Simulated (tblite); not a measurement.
**C$_{2}$H$_{6}$FGeO: geometry relaxation**

System: C$_{2}$H$_{6}$FGeO, multiplicity 2, SMILES C[C](F)[O][GeH3].
Method: GFN2-xTB geometry optimisation, gas phase (tblite 0.8.0).

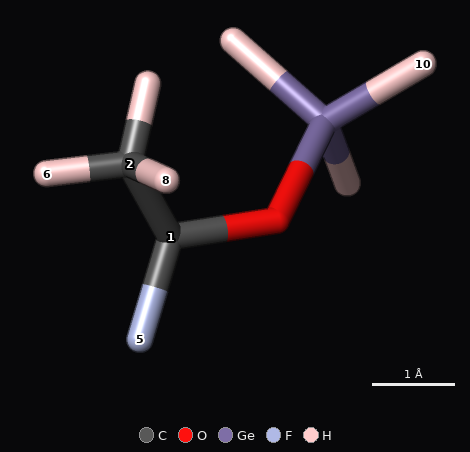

The structure as given in the input (stick view, seen at an oblique angle; atoms are numbered from 1 in the order of the input). Sticks mark near contacts.

The input
```
{"job": {"kind": "relax", "xc": "GFN2-xTB", "basis": "xTB"}, "charge": 0, "multiplicity": 2}
C     -0.593402     1.973558    -0.794408
C      0.457812     1.920618     0.188261
O     -1.194962     0.776959    -1.110852
Ge    -0.590036    -0.486034    -2.350021
F     -1.396582     3.014317    -0.744656
H      0.951486     2.822641     0.211339
H      1.116718     1.156695    -0.052698
H      0.057364     1.728902     1.125003
H      0.859899    -0.165971    -2.649181
H     -0.699521    -1.851816    -1.798255
H     -1.401032    -0.354147    -3.640210
```

The first line tells a small driver script what to run in tblite; the rest is the geometry in Å.

Hardware: 1 CPU thread, shared host.

Launched with:
```bash
OMP_NUM_THREADS=1 python <driver script> task.json out
```

The program's output
```
step      E/eV     max force
  0    -489.75805    2.846
  1    -490.01744    0.861
  2    -490.08397    0.629
  3    -490.10575    0.562
  4    -490.12518    0.481
  5    -490.15056    0.425
  6    -490.16686    0.357
  7    -490.17559    0.260
  8    -490.18042    0.251
  9    -490.18557    0.228
 10    -490.18917    0.154
 11    -490.19095    0.101
 12    -490.19199    0.093
 13    -490.19288    0.088
 14    -490.19352    0.056
 15    -490.19392    0.054
 16    -490.19421    0.050
 17    -490.19453    0.058
 18    -490.19489    0.053
 19    -490.19523    0.061
 20    -490.19550    0.056
 21    -490.19573    0.040
 22    -490.19597    0.048
 23    -490.19630    0.064
 24    -490.19676    0.095
 25    -490.19737    0.115
 26    -490.19810    0.103
 27    -490.19898    0.090
 28    -490.20011    0.112
 29    -490.20187    0.135
 30    -490.20466    0.227
 31    -490.20803    0.253
 32    -490.21116    0.161
 33    -490.21356    0.128
 34    -490.21556    0.150
 35    -490.21773    0.154
 36    -490.21955    0.281
 37    -490.21998    0.220
 38    -490.22424    0.141
 39    -490.22630    0.138
 40    -490.23239    0.144
 41    -490.23577    0.184
 42    -490.24306    0.259
 43    -490.25132    0.282
 44    -490.25689    0.285
 45    -490.26765    0.360
 46    -490.27521    0.285
 47    -490.28716    0.393
 48    -490.29300    0.353
 49    -490.29860    0.222
 50    -490.30649    0.253
 51    -490.31004    0.174
 52    -490.31437    0.193
 53    -490.31788    0.186
 54    -490.32111    0.119
 55    -490.32275    0.127
 56    -490.32347    0.070
 57    -490.32379    0.067
 58    -490.32415    0.057
 59    -490.32471    0.079
 60    -490.32540    0.091
 61    -490.32610    0.088
 62    -490.32678    0.102
 63    -490.32769    0.106
 64    -490.32913    0.127
 65    -490.33110    0.180
 66    -490.33300    0.143
 67    -490.33454    0.116
 68    -490.33573    0.117
 69    -490.33787    0.154
 70    -490.34178    0.230
 71    -490.34828    0.311
 72    -490.35638    0.319
 73    -490.36696    0.231
 74    -490.37717    0.176
 75    -490.37523    0.365
 76    -490.38440    0.179
 77    -490.38685    0.121
 78    -490.39071    0.144
 79    -490.39330    0.164
 80    -490.39874    0.173
 81    -490.40389    0.201
 82    -490.40839    0.206
 83    -490.41079    0.182
 84    -490.41389    0.161
 85    -490.41678    0.132
 86    -490.42029    0.097
 87    -490.42261    0.138
 88    -490.42622    0.176
 89    -490.42906    0.174
 90    -490.43149    0.190
 91    -490.43516    0.127
 92    -490.43766    0.081
 93    -490.43946    0.091
 94    -490.44038    0.105
 95    -490.44150    0.079
 96    -490.44227    0.072
 97    -490.44268    0.056
 98    -490.44300    0.045
 99    -490.44326    0.046
100    -490.44356    0.053
101    -490.44415    0.076
102    -490.44507    0.097
103    -490.44639    0.105
104    -490.44798    0.106
105    -490.44969    0.087
106    -490.45105    0.077
107    -490.45209    0.088
108    -490.45287    0.078
109    -490.45358    0.071
110    -490.45428    0.074
111    -490.45506    0.060
112    -490.45567    0.068
113    -490.45613    0.064
114    -490.45647    0.060
115    -490.45677    0.043
116    -490.45698    0.031
117    -490.45716    0.028
118    -490.45730    0.028
119    -490.45740    0.022
120    -490.45745    0.018
121    -490.45749    0.018
122    -490.45754    0.020
123    -490.45760    0.020
124    -490.45769    0.023
125    -490.45783    0.036
126    -490.45806    0.046
127    -490.45842    0.043
128    -490.45886    0.050
129    -490.45931    0.052
130    -490.45968    0.041
131    -490.45980    0.046
132    -490.45990    0.029
133    -490.45999    0.017
134    -490.46004    0.013
135    -490.46007    0.012
136    -490.46008    0.006
```

Trajectory as extended XYZ (Å, eV, eV/Å), 9 of the 29 frames kept, from step=0 to step=136
```
11
Properties=species:S:1:pos:R:3:forces:R:3 step=0 energy=-489.75805
C    -0.5934    1.9736   -0.7944   -0.2810  -2.3820  -1.5320
C     0.4578    1.9206    0.1883   -0.1460  -0.0090  -0.2940
O    -1.1950    0.7770   -1.1109    0.1080   0.1490  -0.4530
Ge   -0.5900   -0.4860   -2.3500   -0.0560   1.0670  -0.3100
F    -1.3966    3.0143   -0.7447   -1.1960   0.9910  -0.1380
H     0.9515    2.8226    0.2113    1.2360   2.1410   0.1360
H     1.1167    1.1567   -0.0527    1.3090  -1.4790  -0.4820
H     0.0574    1.7289    1.1250   -0.7790  -0.4260   2.1930
H     0.8599   -0.1660   -2.6492   -0.1370   0.0430   0.0820
H    -0.6995   -1.8518   -1.7983   -0.1940  -0.1190   0.3880
H    -1.4010   -0.3541   -3.6402    0.1340   0.0250   0.4090
11
Properties=species:S:1:pos:R:3:forces:R:3 step=20 energy=-490.19550
C    -0.5725    1.8760   -0.8520    0.0070   0.0100   0.0190
C     0.4755    1.9072    0.2012    0.0120   0.0150   0.0150
O    -1.1689    0.7201   -1.1888   -0.0030   0.0340   0.0070
Ge   -0.5799   -0.4407   -2.3954    0.0100  -0.0490  -0.0260
F    -1.4639    2.9070   -0.8027   -0.0270  -0.0090  -0.0190
H     0.9590    2.8809    0.2117    0.0070   0.0160   0.0050
H     1.2070    1.1312   -0.0169    0.0160   0.0140   0.0200
H     0.0530    1.7207    1.1954    0.0040  -0.0080   0.0060
H     0.8610   -0.1243   -2.6606    0.0050  -0.0160  -0.0050
H    -0.7856   -1.7333   -1.6809   -0.0110  -0.0170  -0.0150
H    -1.4169   -0.3091   -3.6265   -0.0200   0.0100  -0.0080
11
Properties=species:S:1:pos:R:3:forces:R:3 step=35 energy=-490.21773
C    -0.4467    1.8284   -0.8126   -0.0720  -0.0250  -0.0410
C     0.4952    2.0457    0.3170   -0.0030   0.0210   0.0090
O    -0.8312    0.5900   -1.1335    0.0340  -0.1440  -0.0440
Ge   -0.6175   -0.5139   -2.5169   -0.0350   0.0660   0.1220
F    -1.4908    2.7131   -0.8714    0.0330   0.0370  -0.0350
H     0.7928    3.0897    0.3645    0.0270   0.0400  -0.0990
H     1.3671    1.4147    0.1614    0.0040   0.0240   0.0640
H     0.0402    1.7962    1.2824   -0.0170  -0.0980  -0.0060
H     0.8296   -0.4993   -2.9284   -0.0420  -0.0040   0.0140
H    -1.0532   -1.7502   -1.8062    0.0510  -0.0140  -0.0320
H    -1.5178   -0.1786   -3.6719    0.0200   0.0940   0.0460
11
Properties=species:S:1:pos:R:3:forces:R:3 step=50 energy=-490.30649
C    -0.1892    1.5892   -0.8137   -0.0440   0.1030  -0.0210
C     0.4664    2.1634    0.3901   -0.0350   0.0260  -0.0550
O    -0.3119    0.2663   -0.9707    0.0340   0.0200   0.0040
Ge   -0.7051   -0.5284   -2.5302    0.0470   0.1010   0.0360
F    -1.3226    2.2675   -1.2218    0.0760  -0.0820  -0.0440
H     0.3994    3.2468    0.3324    0.0730   0.0290  -0.0430
H     1.5123    1.8588    0.4185   -0.1090  -0.0050   0.0480
H    -0.0236    1.8548    1.3195    0.0250  -0.1230   0.0250
H     0.6169   -0.8336   -3.1793   -0.0280   0.0540  -0.0340
H    -1.3442   -1.7688   -1.9992   -0.0770   0.0760  -0.0690
H    -1.5306    0.4197   -3.3613    0.0380  -0.1980   0.1530
11
Properties=species:S:1:pos:R:3:forces:R:3 step=70 energy=-490.34178
C    -0.0485    1.6097   -0.8897   -0.0220   0.1440   0.0610
C     0.4419    2.1644    0.4011   -0.0720   0.0400   0.0740
O    -0.1459    0.2802   -1.0037   -0.1100  -0.0410  -0.0620
Ge   -0.7181   -0.5285   -2.4891    0.0450   0.1440  -0.0900
F    -1.1596    2.2661   -1.3985    0.1730  -0.1510   0.0010
H     0.3928    3.2493    0.3785    0.0230   0.0150  -0.0580
H     1.4658    1.8485    0.5864   -0.0350  -0.0260  -0.0590
H    -0.1813    1.8089    1.2282    0.0050  -0.0100   0.0870
H     0.5293   -0.7427   -3.2923   -0.0380  -0.0530  -0.0450
H    -1.3150   -1.7758   -1.9427    0.0420  -0.0490   0.0680
H    -1.6937    0.3557   -3.1939   -0.0110  -0.0130   0.0240
11
Properties=species:S:1:pos:R:3:forces:R:3 step=90 energy=-490.43149
C     0.4137    1.5186   -0.9282   -0.1150   0.0150  -0.0290
C     0.2557    2.1505    0.4148    0.1370  -0.0430  -0.0420
O     0.2052    0.2079   -1.0591    0.0240   0.0560   0.0350
Ge   -0.7875   -0.4867   -2.3719   -0.0830   0.0010  -0.0730
F    -0.1589    2.2406   -1.9691    0.0270  -0.1600   0.1000
H     0.2930    3.2321    0.3166    0.0230  -0.0250  -0.0280
H     1.0740    1.8169    1.0562   -0.1630   0.0380   0.0010
H    -0.6974    1.8650    0.8784    0.0770  -0.0040  -0.0140
H    -0.0281   -0.3756   -3.6619   -0.0290   0.0560   0.0590
H    -0.9149   -1.9005   -1.8958    0.0640   0.1030   0.0260
H    -2.0870    0.2670   -2.3957    0.0380  -0.0360  -0.0350
11
Properties=species:S:1:pos:R:3:forces:R:3 step=105 energy=-490.44969
C     0.4204    1.4707   -0.9154   -0.0020  -0.0200  -0.0280
C     0.2685    2.1600    0.3942   -0.0430   0.0460   0.0350
O     0.1624    0.1662   -0.9891    0.0040  -0.0100  -0.0410
Ge   -0.7995   -0.4759   -2.3579   -0.0640  -0.0590  -0.0040
F    -0.1411    2.1542   -1.9874    0.0100  -0.0050   0.0480
H     0.3970    3.2319    0.2747    0.0230  -0.0130  -0.0530
H     1.0085    1.7827    1.0950   -0.0010  -0.0230   0.0050
H    -0.7276    1.9627    0.8069   -0.0120   0.0390   0.0640
H    -0.0527   -0.1862   -3.6168    0.0280  -0.0010  -0.0480
H    -0.8202   -1.9190   -1.9732    0.0180   0.0590  -0.0030
H    -2.1480    0.1884   -2.3467    0.0410  -0.0140   0.0240
11
Properties=species:S:1:pos:R:3:forces:R:3 step=120 energy=-490.45745
C     0.3368    1.4697   -0.8985   -0.0040   0.0060  -0.0020
C     0.2901    2.1722    0.4117   -0.0050   0.0050   0.0070
O     0.0824    0.1637   -0.9710    0.0110  -0.0030   0.0010
Ge   -0.7890   -0.4948   -2.3918    0.0010  -0.0030  -0.0080
F    -0.2788    2.1605   -1.9343   -0.0050   0.0030   0.0040
H     0.5272    3.2225    0.2635    0.0070  -0.0080   0.0070
H     1.0162    1.7249    1.0860   -0.0130  -0.0030  -0.0050
H    -0.7016    2.0958    0.8752    0.0090   0.0010  -0.0160
H    -0.0019   -0.1467   -3.6162   -0.0100  -0.0080   0.0100
H    -0.7507   -1.9386   -2.0250    0.0030   0.0090  -0.0020
H    -2.1628    0.1067   -2.4152    0.0070   0.0010   0.0040
11
Properties=species:S:1:pos:R:3:forces:R:3 step=136 energy=-490.46008
C     0.3467    1.4907   -0.9137    0.0040  -0.0010   0.0000
C     0.2784    2.1712    0.4073   -0.0020   0.0000  -0.0030
O     0.1440    0.1768   -1.0013   -0.0030   0.0000  -0.0010
Ge   -0.7758   -0.4968   -2.3843    0.0030   0.0010   0.0010
F    -0.3084    2.1702   -1.9324   -0.0010   0.0010   0.0010
H     0.6295    3.1955    0.3101    0.0010  -0.0010   0.0020
H     0.9046    1.6336    1.1136   -0.0040   0.0030  -0.0030
H    -0.7482    2.1896    0.7933    0.0030  -0.0010   0.0020
H    -0.0657   -0.1157   -3.6442   -0.0020  -0.0010   0.0020
H    -0.6709   -1.9408   -2.0336    0.0000  -0.0010  -0.0010
H    -2.1666    0.0615   -2.3303    0.0010   0.0000   0.0000
```

Results in brief

```csv
quantity,value
outcome,converged
total energy,−490.4601 eV
wall time,2 s
peak memory,0.18 GiB
```

Hardware: one thread of Arm Neoverse V1. The machine was shared with other jobs.
